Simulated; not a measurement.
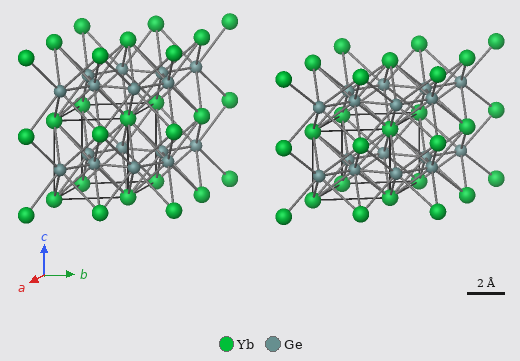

Two geometries of a crystal of YbGe2 (built on the AlB2 type), drawn at one scale. One is the start of a relaxation, the other its converged end. A ball-and-stick model of the cell of the calculation, repeated 2 × 2 × 2 with one cell outlined, seen slightly off an axis.

These are results of DFT PBEsol, scalar-relativistic, plane waves, PAW, not measurements. (plane-wave cutoff 420 eV; k-point mesh 10 × 10 × 8; occupations gaussian; smearing width 0.05 eV; no spin polarisation; cell and atoms relaxed; force threshold 0.01 eV/Å; at most 60 steps)

Which of the two is the end point?

Answer. The right one is the relaxed one. The atoms keep their places relative to the cell (all moves are under 0.005 Å). The drawn cell changes as follows: a = b 4.122 → 4.300 Å (+4.3 %), c 4.463 → 3.894 Å (−12.8 %); the volume changes by −5.1 %. Among the contacts that change: Ge–Yb 3.262 → 3.155 Å, Ge–Ge 2.380 → 2.482 Å. The space group stays P6/mmm (No. 191). The energy falls by 0.371 eV per cell of the calculation in 5 accepted moves (6 points after the start). All forces vanish by symmetry, so only the cell relaxes. The pressure goes from 0.54 to 0.01 GPa. The SCF was repeated once at an unchanged geometry on a basis and grid sized afresh for the cell, which shifted the energy by 0.3 meV per cell of the calculation at most.

Limits of the set-up: 4f states are treated without a Hubbard U.

Timing: the PBEsol cell relaxation behind this (3 atoms in its input) took 34 s of wall time on 4 threads (processor not recorded). The program was a development build.
